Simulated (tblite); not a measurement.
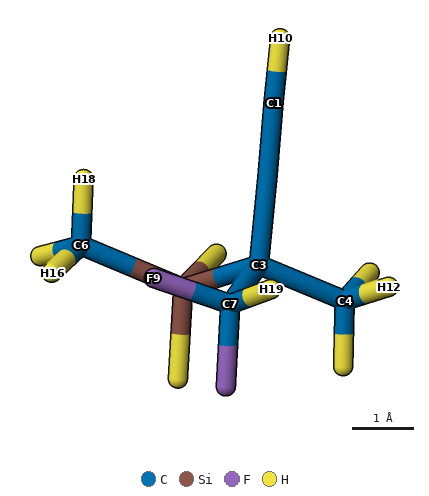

Figure 1. The input geometry (stick view, seen at a tilt; atoms are numbered from 1 in the order of the input). Bond lengths as drawn: C–C 1.21 to 1.56 Å, C–F 1.35 to 1.36 Å, C–H 1.07 to 1.10 Å, C–Si 1.84 to 1.93 Å and H–Si 1.49 to 1.50 Å.

## Geometry relaxation, with input and output: C6H10F2Si

C6H10F2Si, computed with GFN2-xTB geometry optimisation, gas phase (tblite 0.8.0).

It belongs to a series of runs on one base structure; here: H on C replaced by CHF2.

The input
```
{"job": {"kind": "relax", "xc": "GFN2-xTB", "basis": "xTB"}, "charge": 0, "multiplicity": 1}
C     -0.811900    -2.117000     1.408400
C     -0.738800    -1.141200     0.693500
C     -0.630900     0.056500    -0.165800
C     -1.888300     0.098700    -1.092700
Si     0.975900    -0.034800    -1.230400
C      2.506900    -0.141500    -0.212700
C     -0.643200     1.331400     0.699100
F     -0.617300     2.449700    -0.065300
F      0.459800     1.385900     1.498700
H     -0.898100    -2.976000     2.039200
H     -1.880400     0.957100    -1.756500
H     -2.813600     0.138500    -0.490400
H     -1.960700    -0.807200    -1.698800
H      0.893600    -1.233900    -2.116300
H      1.039700     1.151500    -2.141800
H      2.653000     0.763600     0.402100
H      3.397400    -0.256800    -0.840300
H      2.473900    -1.000700     0.472400
H     -1.526900     1.385300     1.355500
```

The first line tells a small driver script what to run in tblite; the rest is the geometry in Å.

Hardware: 1 CPU thread, shared host.

Launched with:
```bash
OMP_NUM_THREADS=1 python <driver script> task.json out
```

The program's output
```
step      E/eV     max force
  0    -790.94325    1.555
  1    -791.01325    1.840
  2    -791.00269    2.895
  3    -791.05170    0.381
  4    -791.06084    0.367
  5    -791.07455    0.446
  6    -791.07955    0.225
  7    -791.08371    0.140
  8    -791.08627    0.185
  9    -791.08836    0.153
 10    -791.08976    0.101
 11    -791.09104    0.111
 12    -791.09221    0.094
 13    -791.09304    0.076
 14    -791.09346    0.055
 15    -791.09371    0.037
 16    -791.09393    0.041
 17    -791.09413    0.036
 18    -791.09427    0.038
 19    -791.09442    0.040
 20    -791.09461    0.044
 21    -791.09488    0.055
 22    -791.09518    0.046
 23    -791.09545    0.049
 24    -791.09570    0.051
 25    -791.09598    0.053
 26    -791.09632    0.051
 27    -791.09667    0.051
 28    -791.09695    0.041
 29    -791.09717    0.033
 30    -791.09736    0.035
 31    -791.09751    0.028
 32    -791.09763    0.027
 33    -791.09773    0.028
 34    -791.09783    0.024
 35    -791.09792    0.025
 36    -791.09799    0.021
 37    -791.09806    0.020
 38    -791.09814    0.024
 39    -791.09823    0.026
 40    -791.09835    0.030
 41    -791.09847    0.030
 42    -791.09859    0.025
 43    -791.09868    0.021
 44    -791.09873    0.018
 45    -791.09877    0.015
 46    -791.09878    0.011
 47    -791.09880    0.008
```

Trajectory as extended XYZ (Å, eV, eV/Å), 6 of the 48 frames kept, from step=0 to step=47
```
19
Properties=species:S:1:pos:R:3:forces:R:3 step=0 energy=-790.94325
C    -0.8119   -2.1170    1.4084    0.0300   0.7860  -0.5370
C    -0.7388   -1.1412    0.6935    0.0360  -0.3090   0.4970
C    -0.6309    0.0565   -0.1658   -0.7910  -0.4270  -0.0790
C    -1.8883    0.0987   -1.0927   -0.1020  -0.2850   0.5810
Si    0.9759   -0.0348   -1.2304   -0.5690   0.1240  -1.4100
C     2.5069   -0.1415   -0.2127    1.1480   0.0430   1.0480
C    -0.6432    1.3314    0.6991    0.0730  -0.6650  -0.0150
F    -0.6173    2.4497   -0.0653    0.0670  -0.1100   0.0410
F     0.4598    1.3859    1.4987   -0.1920   0.1080  -0.1100
H    -0.8981   -2.9760    2.0392    0.0720   0.5840  -0.4700
H    -1.8804    0.9571   -1.7565    0.1690   0.0560   0.0610
H    -2.8136    0.1385   -0.4904    0.3930   0.0680  -0.1250
H    -1.9607   -0.8072   -1.6988    0.2290   0.1320   0.1090
H     0.8936   -1.2339   -2.1163   -0.1640   0.2470   0.3100
H     1.0397    1.1515   -2.1418   -0.1600  -0.2990   0.3670
H     2.6530    0.7636    0.4021   -0.0160  -0.4680  -0.2530
H     3.3974   -0.2568   -0.8403   -0.2820   0.0340   0.1640
H     2.4739   -1.0007    0.4724    0.0540   0.3120  -0.1810
H    -1.5269    1.3853    1.3555    0.0040   0.0690   0.0030
19
Properties=species:S:1:pos:R:3:forces:R:3 step=9 energy=-791.08836
C    -0.8125   -2.0714    1.3832    0.0220   0.0650  -0.0430
C    -0.7241   -1.1046    0.6817    0.0350  -0.1350   0.0620
C    -0.6436    0.0492   -0.1854   -0.0060  -0.0520  -0.0050
C    -1.8904    0.0863   -1.0754    0.0260   0.0340  -0.0410
Si    0.9702   -0.0336   -1.2650    0.0450   0.0080  -0.0030
C     2.5243   -0.1432   -0.1910   -0.0550  -0.0050  -0.0470
C    -0.6488    1.2944    0.6909    0.0030   0.0000  -0.0380
F    -0.6114    2.4131   -0.0799    0.0220   0.0640   0.0500
F     0.4457    1.3627    1.4897   -0.0200   0.0170   0.0010
H    -0.8858   -2.9191    1.9953    0.0070  -0.0160   0.0230
H    -1.8481    0.9558   -1.7269   -0.0440  -0.0060  -0.0350
H    -2.8008    0.1436   -0.4751    0.0590  -0.0250  -0.0220
H    -1.9335   -0.8119   -1.6878   -0.0120   0.0440   0.0250
H     0.8418   -1.2407   -2.0955   -0.0750   0.0270   0.0520
H     0.9946    1.1603   -2.1166   -0.0570   0.0020   0.0280
H     2.6653    0.7480    0.4100    0.0020   0.0360   0.0270
H     3.3963   -0.2579   -0.8256    0.0430  -0.0180  -0.0040
H     2.4846   -0.9921    0.4837   -0.0100  -0.0370   0.0290
H    -1.5335    1.3702    1.3477    0.0160  -0.0010  -0.0580
19
Properties=species:S:1:pos:R:3:forces:R:3 step=19 energy=-791.09442
C    -0.8012   -2.0705    1.3838    0.0090  -0.0100   0.0110
C    -0.7129   -1.1089    0.6762    0.0020   0.0200  -0.0030
C    -0.6372    0.0484   -0.1896    0.0090  -0.0010  -0.0060
C    -1.8830    0.0869   -1.0820    0.0100   0.0110   0.0070
Si    0.9736   -0.0295   -1.2663   -0.0110   0.0000   0.0050
C     2.5258   -0.1461   -0.1914   -0.0020  -0.0020   0.0000
C    -0.6458    1.2947    0.6863   -0.0100  -0.0100  -0.0160
F    -0.5970    2.4216   -0.0727    0.0100  -0.0030   0.0030
F     0.4400    1.3603    1.4976   -0.0370  -0.0140   0.0080
H    -0.8757   -2.9159    2.0000    0.0170   0.0010   0.0020
H    -1.8534    0.9552   -1.7357    0.0090   0.0110   0.0000
H    -2.7871    0.1397   -0.4746   -0.0080  -0.0200  -0.0190
H    -1.9300   -0.8090   -1.6959    0.0060   0.0070   0.0240
H     0.8015   -1.2402   -2.0802    0.0020   0.0070  -0.0060
H     0.9652    1.1707   -2.1073    0.0050  -0.0030  -0.0030
H     2.6653    0.7462    0.4118   -0.0030  -0.0070  -0.0070
H     3.4060   -0.2664   -0.8157   -0.0080  -0.0070   0.0030
H     2.4770   -0.9946    0.4863   -0.0130   0.0030  -0.0060
H    -1.5409    1.3667    1.3272    0.0130   0.0180   0.0050
19
Properties=species:S:1:pos:R:3:forces:R:3 step=28 energy=-791.09695
C    -0.7689   -2.0672    1.3902   -0.0010   0.0050   0.0050
C    -0.7062   -1.1039    0.6820   -0.0070   0.0030  -0.0120
C    -0.6406    0.0530   -0.1853    0.0090   0.0000   0.0030
C    -1.8792    0.0874   -1.0872    0.0160  -0.0090   0.0240
Si    0.9661   -0.0237   -1.2708   -0.0280   0.0010   0.0070
C     2.5146   -0.1542   -0.1950   -0.0110  -0.0040   0.0080
C    -0.6518    1.2984    0.6911   -0.0030   0.0040  -0.0200
F    -0.5586    2.4235   -0.0667    0.0180   0.0120  -0.0010
F     0.4114    1.3404    1.5333   -0.0250  -0.0010  -0.0050
H    -0.8292   -2.9115    2.0099    0.0160   0.0070  -0.0050
H    -1.8456    0.9617   -1.7344   -0.0170  -0.0370   0.0080
H    -2.7937    0.1244   -0.4941    0.0120   0.0070   0.0000
H    -1.9070   -0.8088   -1.7019   -0.0120   0.0330  -0.0160
H     0.7800   -1.2299   -2.0877    0.0120  -0.0030  -0.0090
H     0.9595    1.1757   -2.1115    0.0060   0.0100  -0.0040
H     2.6595    0.7388    0.4053    0.0060  -0.0050   0.0090
H     3.3990   -0.2900   -0.8098   -0.0170  -0.0030  -0.0070
H     2.4436   -0.9996    0.4839    0.0130  -0.0010   0.0180
H    -1.5628    1.3946    1.3067    0.0170  -0.0180  -0.0030
19
Properties=species:S:1:pos:R:3:forces:R:3 step=38 energy=-791.09814
C    -0.7516   -2.0609    1.3945    0.0050  -0.0120   0.0060
C    -0.7027   -1.1004    0.6817   -0.0010   0.0060  -0.0230
C    -0.6425    0.0548   -0.1878    0.0110   0.0070  -0.0010
C    -1.8809    0.0871   -1.0887    0.0030  -0.0030   0.0180
Si    0.9614   -0.0215   -1.2727    0.0040   0.0020   0.0070
C     2.5044   -0.1611   -0.1903    0.0120   0.0000   0.0050
C    -0.6532    1.3004    0.6884   -0.0060  -0.0030  -0.0060
F    -0.5332    2.4260   -0.0652    0.0000  -0.0020   0.0010
F     0.3940    1.3300    1.5510   -0.0060  -0.0090  -0.0180
H    -0.7958   -2.9061    2.0139    0.0030   0.0040   0.0050
H    -1.8528    0.9633   -1.7327   -0.0130  -0.0020   0.0120
H    -2.7936    0.1164   -0.4935   -0.0120   0.0080  -0.0010
H    -1.9068   -0.8030   -1.7117   -0.0040   0.0050   0.0010
H     0.7799   -1.2238   -2.0968    0.0050  -0.0010  -0.0030
H     0.9615    1.1806   -2.1109    0.0050  -0.0010   0.0060
H     2.6585    0.7331    0.4072   -0.0010  -0.0150  -0.0110
H     3.3837   -0.3047   -0.8110    0.0020  -0.0010   0.0220
H     2.4327   -1.0034    0.4935   -0.0040   0.0120  -0.0130
H    -1.5729    1.4022    1.2889   -0.0020   0.0070  -0.0040
19
Properties=species:S:1:pos:R:3:forces:R:3 step=47 energy=-791.09880
C    -0.7343   -2.0574    1.3939   -0.0020  -0.0020   0.0030
C    -0.6997   -1.1011    0.6745    0.0010   0.0040   0.0010
C    -0.6455    0.0547   -0.1946    0.0050   0.0020   0.0020
C    -1.8895    0.0883   -1.0872    0.0040  -0.0010   0.0030
Si    0.9630   -0.0207   -1.2745    0.0030   0.0040  -0.0010
C     2.5025   -0.1664   -0.1866   -0.0010   0.0000   0.0030
C    -0.6553    1.2997    0.6823    0.0010  -0.0010   0.0010
F    -0.5185    2.4253   -0.0686   -0.0010  -0.0050  -0.0020
F     0.3834    1.3189    1.5546    0.0040   0.0020  -0.0060
H    -0.7715   -2.8980    2.0199    0.0020  -0.0020  -0.0020
H    -1.8700    0.9692   -1.7248   -0.0010   0.0010   0.0020
H    -2.7987    0.1120   -0.4858    0.0000  -0.0040  -0.0030
H    -1.9171   -0.7972   -1.7165   -0.0050   0.0000  -0.0010
H     0.7867   -1.2195   -2.1048   -0.0030   0.0020   0.0000
H     0.9692    1.1864   -2.1046    0.0030   0.0030  -0.0040
H     2.6587    0.7285    0.4085   -0.0030  -0.0050   0.0000
H     3.3854   -0.3171   -0.8003   -0.0050  -0.0010   0.0060
H     2.4219   -1.0059    0.4991   -0.0040   0.0040  -0.0020
H    -1.5803    1.4096    1.2732    0.0010   0.0000   0.0000
```

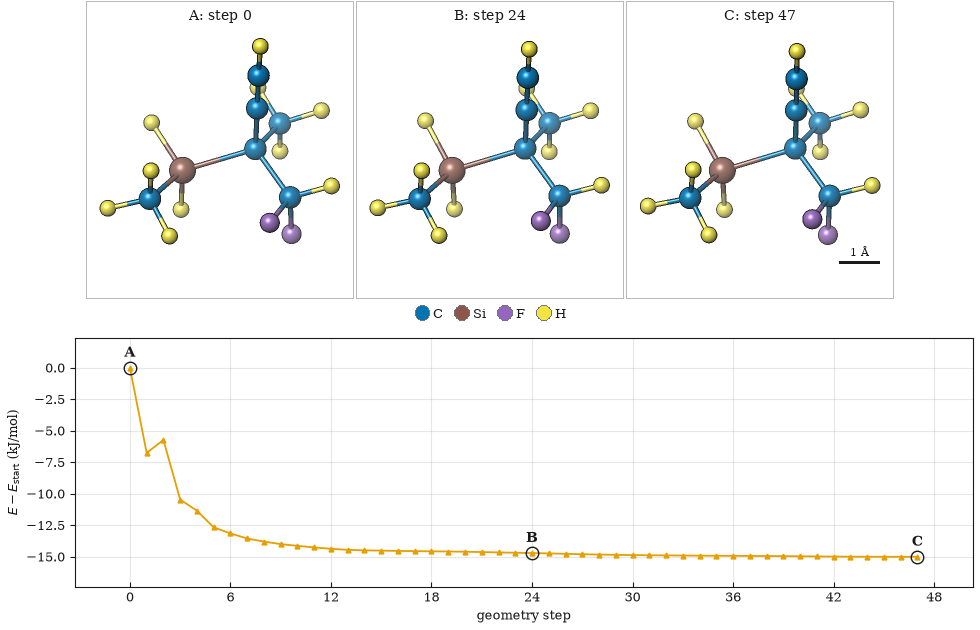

Figure 2. Frames of the relaxation (ball-and-stick view, seen at a tilt) above the curves, on which the letters mark them (steps are counted from 0).

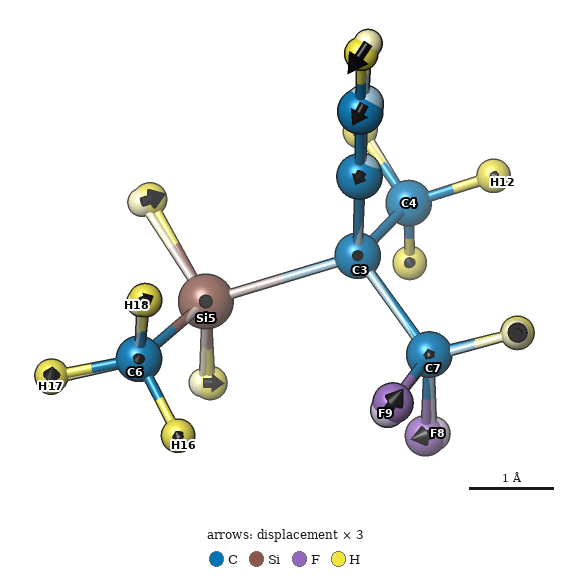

Figure 3. Start (faint) and end (solid) with the displacements as black arrows, magnified 3 times (ball-and-stick view, seen at a tilt). The two geometries are laid on each other by the best rigid fit. The largest move after the best rigid fit is that of H10, 0.15 Å. By element the largest moves are H 0.15 Å, F 0.12 Å, C 0.10 Å, Si 0.05 Å. Distances before and after: Si5–C6 1.841 → 1.891 Å, Si5–H15 1.497 → 1.465 Å, C3–C4 1.563 → 1.531 Å, C2–C3 1.478 → 1.447 Å. Among the angles that change: H14–Si5–H15 106.1° → 110.7°, C3–Si5–H14 108.6° → 104.3°, C3–Si5–H15 109.5° → 106.7°. The energy falls by 15.0 kJ/mol in 47 geometry steps. Largest force component: 1.4 eV/Å at the start, 0.006 eV/Å at the end. (Atoms are counted from 1 in the order of the input.)

Key numbers

```json
{"quantity": "outcome", "value": "converged"}
{"quantity": "total energy", "value": "−791.0988 eV"}
{"quantity": "wall time", "value": "0.64 s"}
{"quantity": "peak memory", "value": "0.18 GiB"}
```

Hardware: one thread of Arm Neoverse N1. The machine was shared with other jobs.
